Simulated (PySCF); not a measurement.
## C4H6F3N: excited-state calculation

- system: C4H6F3N
- method: TDDFT PBE0/def2-SVPD, vertical, gas phase, core orbitals frozen in the response (PySCF 2.14.0)

The geometry comes from this level: GFN2-xTB.

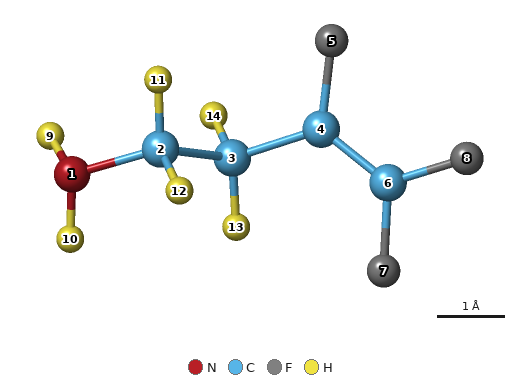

The input geometry (ball-and-stick view, seen at a tilt; atoms are numbered from 1 in the order of the input).

**Summary**

| quantity | value |
| --- | --- |
| outcome | converged |
| total energy | −509.395821 hartree |
| HOMO | −6.97 eV |
| LUMO | 0.35 eV |
| dipole moment | 2.15 D |
| mean polarisability | 61.79 a.u. |
| lowest singlet excitation | 6.16 eV |
| hardware | 1 CPU thread, shared host |
| wall time | 47 s |
| peak memory | 0.86 GiB |

**The input**
```
{"job": {"kind": "uv", "xc": "PBE0", "basis": "def2-SVPD", "nstates": 6, "ntriplets": 2}, "charge": 0, "multiplicity": 1}
N     -1.172409     0.464509     2.074545
C     -0.353204    -0.259027     1.136284
C      0.120409     0.579710    -0.082416
C      0.975376    -0.232307    -0.990522
F      2.213427    -0.505961    -0.533495
C      0.604495    -0.736158    -2.160945
F     -0.598281    -0.518184    -2.687918
F      1.340925    -1.486783    -2.967164
H     -0.670271     1.252902     2.467090
H     -2.016999     0.809953     1.632858
H      0.523776    -0.632485     1.670635
H     -0.928264    -1.115581     0.775023
H     -0.743669     0.949173    -0.636195
H      0.704010     1.429766     0.280054
```

The first line tells a small driver script what to run in PySCF; the rest is the geometry in Å.

Launched with:
```bash
OMP_NUM_THREADS=1 python <driver script> task.json out
```

**What the program printed**
```
coarse grid: 12384 points
cycle   1  E = -509.2342324116  dE =  1.088e+00  |g| = 7.198e-01  |ddm| = 5.211e+00
cycle   2  E = -509.1245610430  dE =  1.097e-01  |g| = 1.070e+00  |ddm| = 3.056e+00
cycle   3  E = -509.3311978176  dE = -2.066e-01  |g| = 8.186e-02  |ddm| = 1.791e+00
cycle   4  E = -509.3321662237  dE = -9.684e-04  |g| = 4.322e-02  |ddm| = 1.802e-01
cycle   5  E = -509.3325133621  dE = -3.471e-04  |g| = 1.040e-02  |ddm| = 8.358e-02
cycle   6  E = -509.3325318128  dE = -1.845e-05  |g| = 3.756e-03  |ddm| = 1.997e-02
cycle   7  E = -509.3325350327  dE = -3.220e-06  |g| = 7.591e-04  |ddm| = 6.086e-03
final grid: 122872 points
cycle   8  E = -509.3958031102  dE = -3.445e-05  |g| = 9.016e-03  |ddm| = 1.099e-01
cycle   9  E = -509.3957879700  dE =  1.514e-05  |g| = 1.272e-02  |ddm| = 4.426e-02
cycle  10  E = -509.3958207673  dE = -3.280e-05  |g| = 1.079e-03  |ddm| = 2.185e-02
cycle  11  E = -509.3958209911  dE = -2.238e-07  |g| = 2.684e-04  |ddm| = 1.827e-03
cycle  12  E = -509.3958210049  dE = -1.382e-08  |g| = 1.100e-04  |ddm| = 7.128e-04
cycle  13  E = -509.3958210076  dE = -2.633e-09  |g| = 2.842e-05  |ddm| = 2.042e-04
cycle  14  E = -509.3958210077  dE = -1.723e-10  |g| = 8.231e-06  |ddm| = 6.269e-05
```

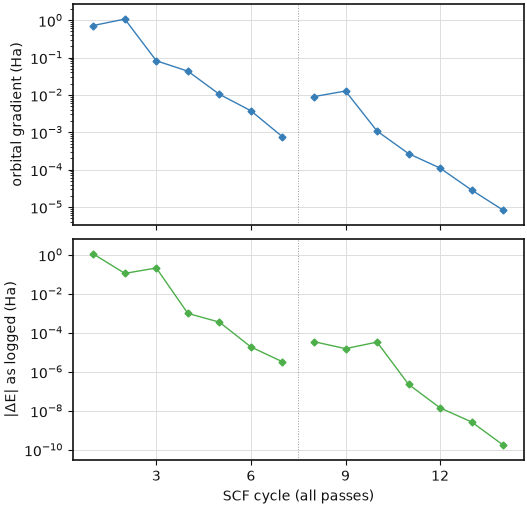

Convergence of the self-consistent field: orbital gradient and size of the energy change against the SCF cycle. The dotted line marks the change from a coarse to the final integration grid. The first 7 cycles use a coarse grid, the final grid takes over at cycle 8, and the field converges after 14 cycles in all.

```
converged SCF energy = -509.3958210077

Static polarisability (au): isotropic 61.790, principal 49.837 56.749 78.784

Singlet excitations
state   eV       nm        f      main configurations
  1   6.1588    201.3   0.01107   H->L 0.79, H->L+2 0.09
  2   6.4325    192.7   0.02040   H->L+2 0.40, H->L+1 0.38, H-1->L 0.10
  3   6.7736    183.0   0.14340   H->L+1 0.40, H->L+2 0.31, H->L 0.10
  4   6.9284    179.0   0.02596   H->L+3 0.45, H-1->L+2 0.12, H-1->L 0.12
  5   7.1501    173.4   0.01857   H-1->L 0.44, H-1->L+1 0.18, H->L+2 0.12
  6   7.3573    168.5   0.01924   H->L+3 0.32, H-1->L+2 0.29, H->L+5 0.17

Triplet excitations (Tamm-Dancoff, eV): 4.4871 5.9328
```

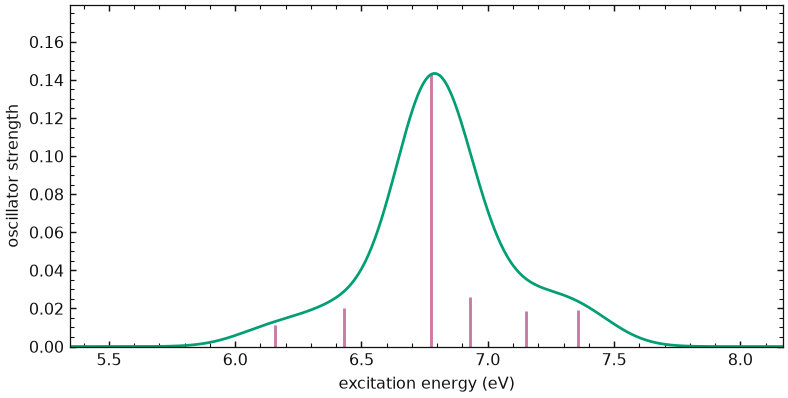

Computed excitations as sticks (degenerate states added up, dark ones marked on the axis), with a Gaussian envelope of 0.35 eV full width at half maximum, scaled to the tallest. Of the 6 states the lowest lies at 6.16 eV (f = 0.011); the strongest line is at 6.77 eV, or 183 nm (f = 0.143).

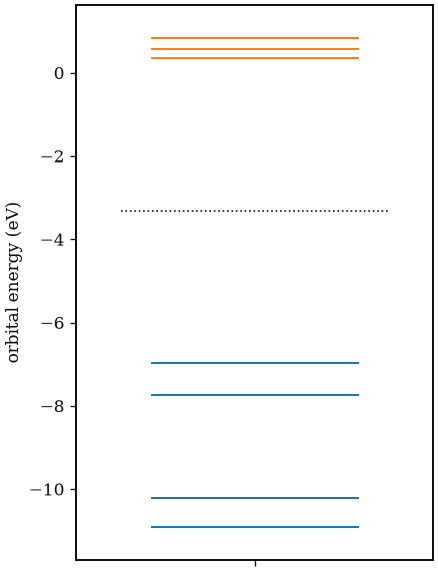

Orbital energies near the frontier; the dotted line parts filled from empty levels, and levels within 0.02 eV of each other stand side by side. Highest filled −6.97 eV, lowest empty 0.35 eV, 7.32 eV apart.

Hardware: one thread of Arm Neoverse V1. The machine was shared with other jobs.
